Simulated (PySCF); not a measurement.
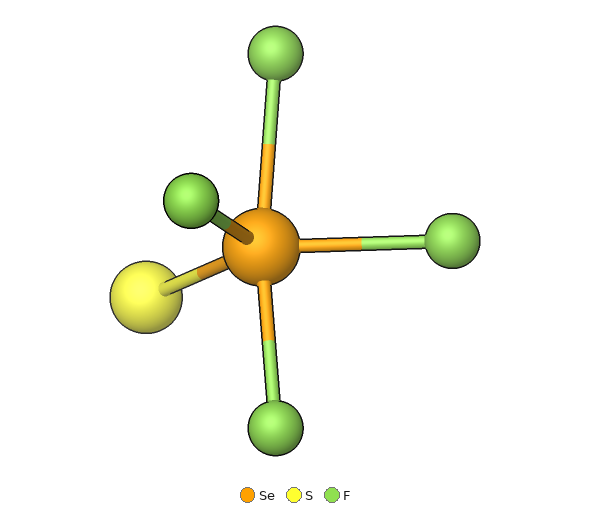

Rendered structure (ball-and-stick style). Every bond is drawn as one stick, whatever its order.

The geometry was computed by an optimisation with PBE0/def2-SVP.

Count the atoms of each element.

Answer. SeSF₄, 6 atoms: 1 selenium, 1 sulfur and 4 fluorine.

Count the bonded pairs by element.

Answer. 4 F–Se, 1 S–Se. Sticks follow a distance rule.

How many sets of symmetry-equivalent atoms are there?

Answer. 4: 1 Se, 1 S, 2 F, 2 F.

Which point group does it belong to?

Answer. C2v.

More results for the same structure follow; atom numbers are the same in all pictures, views and colours differ.

### Shape

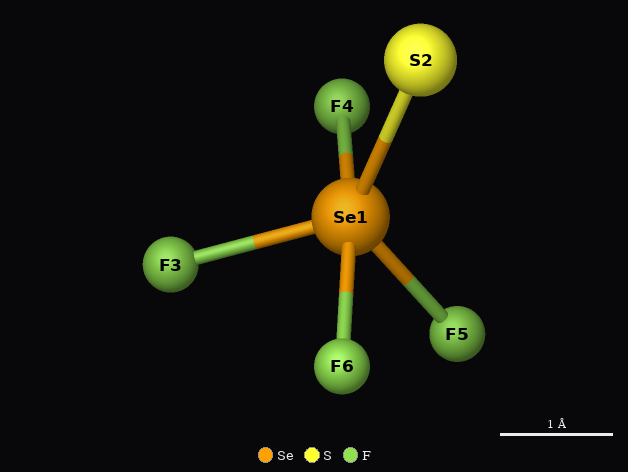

Estimate the angles S2–Se1–F3, S2–Se1–F4, F3–Se1–F5, F4–Se1–F6, F3–Se1–F4.

```json
{"angle": "S2–Se1–F3", "degrees": "127.9"}
{"angle": "S2–Se1–F4", "degrees": "98.2"}
{"angle": "F3–Se1–F5", "degrees": "104.2"}
{"angle": "F4–Se1–F6", "degrees": "163.6"}
{"angle": "F3–Se1–F4", "degrees": "85.0"}
```

### Dipole moment

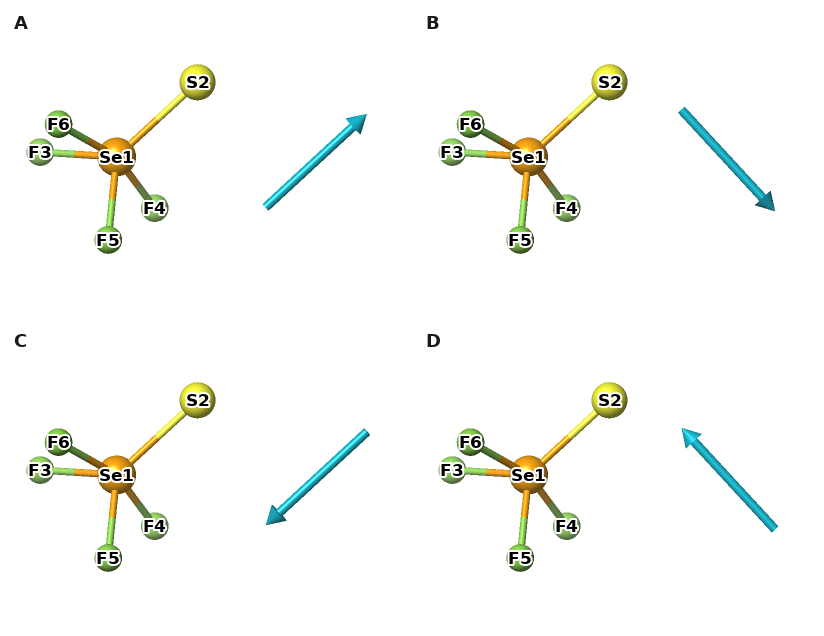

The same molecule four times, each with an arrow. Properties computed with RKS-based PBE0, Se def2-SVP, S def2-SVP, F def2-SVP; non-relativistic; density fitting (PySCF 2.14.0).

Which arrow points along the dipole moment, from the negative to the positive end?

Answer. A. The dipole moment is 0.87 D; it points from the side of F3, F5 to the side of S2 (the outermost atoms at the two ends).

### Vibrations

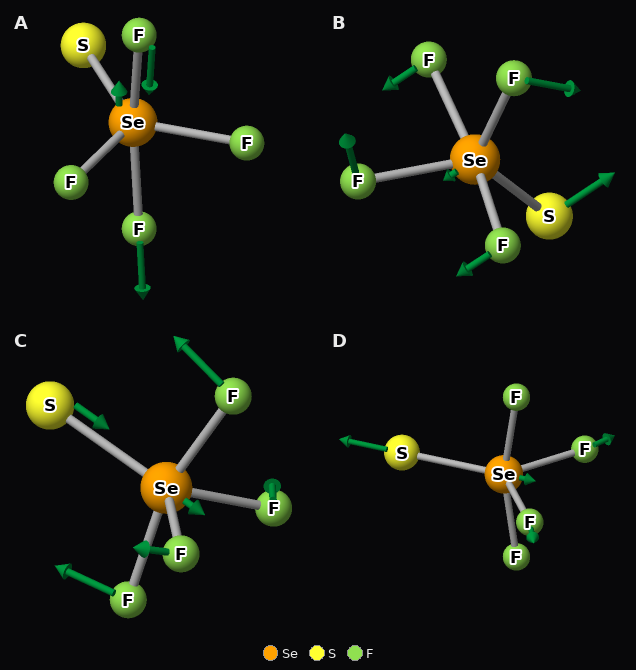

4 normal modes of one molecule or complex, as arrows. Harmonic vibrations computed with RKS-based PBE0, Se def2-SVP, S def2-SVP, F def2-SVP; non-relativistic; density fitting (PySCF 2.14.0) at a stationary point of the same level.

Match the panels to the wavenumbers 137 cm⁻¹, 373 cm⁻¹, 532 cm⁻¹, 718 cm⁻¹.

Answer. A: 718 cm⁻¹, out-of-phase stretching of 2 F–Se bonds
B: 137 cm⁻¹, F–Se–S bending
C: 373 cm⁻¹, F–Se–F bending
D: 532 cm⁻¹, S–Se stretching

### Charges

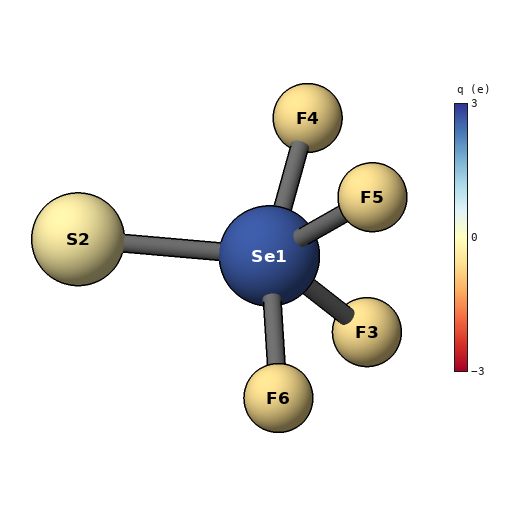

Atoms are coloured by their atomic polar tensor charges. Method: RKS-based PBE0, Se def2-SVP, S def2-SVP, F def2-SVP; non-relativistic; density fitting (PySCF 2.14.0).

Give the atomic polar tensor charges atom by atom.

```json
{"atom": "Se1", "value (e)": "2.64"}
{"atom": "S2", "value (e)": "−0.30"}
{"atom": "F3", "value (e)": "−0.59"}
{"atom": "F4", "value (e)": "−0.59"}
{"atom": "F5", "value (e)": "−0.59"}
{"atom": "F6", "value (e)": "−0.59"}
```

### Thermal motion

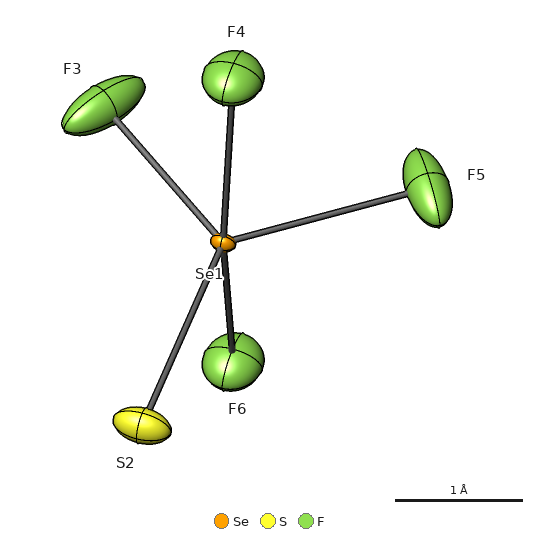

Displacement ellipsoids at the 50 % level, enlarged 3 times, from the internal vibrations of the free molecule (harmonic, no overall translation or rotation; no half-axis is drawn under 0.075 Å). Vibrations computed with RKS-based PBE0, Se def2-SVP, S def2-SVP, F def2-SVP; non-relativistic; density fitting (PySCF 2.14.0). Temperature: 200 K.

Give the displacement parameters, one line for each set of equivalent atoms.

```json
{"atom": "Se1", "U_eq (Å²)": "0.00035", "rms amplitudes (Å)": "0.016, 0.018, 0.022"}
{"atom": "S2", "U_eq (Å²)": "0.0016", "rms amplitudes (Å)": "0.031, 0.033, 0.052"}
{"atom": "F3, F5", "U_eq (Å²)": "0.0034", "rms amplitudes (Å)": "0.038, 0.039, 0.086"}
{"atom": "F4, F6", "U_eq (Å²)": "0.0025", "rms amplitudes (Å)": "0.036, 0.052, 0.059"}
```

Run time: the PySCF run behind this (6 atoms in its input) took 99 s on 2 threads of Arm Neoverse V1. The host was shared, so the time is rough.
